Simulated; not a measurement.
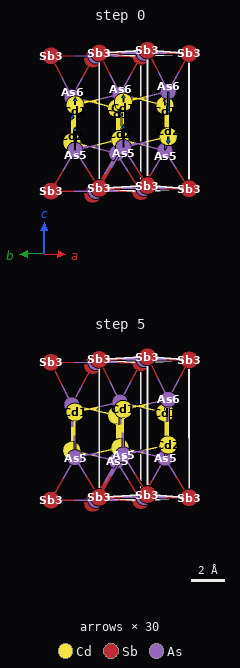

The structure of a crystal of Cd2SbAs3 (built on the Hf2CuSb3-115 type type) before (top) and after (bottom) a relaxation, at one scale. The blue arrows give the displacements (the part carried along by the change of the cell is left out), magnified 30 times.

The picture is a ball-and-stick view of the cell of the calculation, repeated 1 × 2 × 1 with one cell outlined, seen from a free direction.

The calculation used DFT, r2SCAN+rVV10, plane waves, PAW.

Input
```yaml
crystal:
  lattice:
    - [3.9572114538, 0.0, 0.0]
    - [0.0, 3.9572114538, 0.0]
    - [0.0, 0.0, 8.4316891966]
  atoms:
    - { symbol: Cd, position: [0.0, 0.5, 0.6259434254] }
    - { symbol: Cd, position: [0.5, 0.0, 0.3740565746] }
    - { symbol: Sb, position: [0.0, 0.0, 0.0] }
    - { symbol: As, position: [0.5, 0.5, 0.0] }
    - { symbol: As, position: [0.0, 0.5, 0.2921725388] }
    - { symbol: As, position: [0.5, 0.0, 0.7078274612] }
kpoints:
  mp_grid: { grid: [6, 6, 4] }
hamiltonian:
  xc: r2scan
  dispersion: rvv10
scf:
  occupations: { method: fermi_dirac, width: 0.03 }
relax:
  f_tol: 0.01
  cell: {}
  max_steps: 120
```

Run as
```bash
dft run input.yaml --threads 2 --pin off --max-ram 2211MiB --backend cpu --events-out ev --progress --plain --runs-dir out
```

**Summarise the run.**

The largest moves relative to the cell, 0.049 Å, are those of As5 and As6. As5 goes along +c. Largest moves by element: As 0.049 Å, Cd 0.017 Å. Sb stays in place. The drawn cell changes as follows: a = b 3.957 → 3.961 Å (+0.1 %), c 8.432 → 8.590 Å (+1.9 %); the volume changes by +2.1 %. Among the contacts that change: Sb3–As5 3.160 → 3.236 Å, Cd1–As5 2.814 → 2.835 Å, Cd1–As6 2.882 → 2.872 Å. Bond angles that change, for instance: As5–Cd2–As5 152.3° → 154.4°, Cd1–As6–Cd1 152.3° → 154.4°. The space group stays P-4m2 (No. 115). Over 3 accepted moves (5 points after the start) the energy falls by 24.1 meV per cell of the calculation. Largest force component: 0.16 eV/Å at the start, 0.003 eV/Å at the end. The pressure goes from 1.21 to −0.03 GPa. The line search rejected the trial step at point 1 of the run. At 1 point the geometry stayed and the basis and grid were re-selected for the new cell (energy shift of 0.8 meV per cell of the calculation at most each time). Cost: 2 min on 2 threads of Intel(R) Xeon(R) Platinum 8488C (Sapphire Rapids) (shared host), peak memory 0.94 GiB.
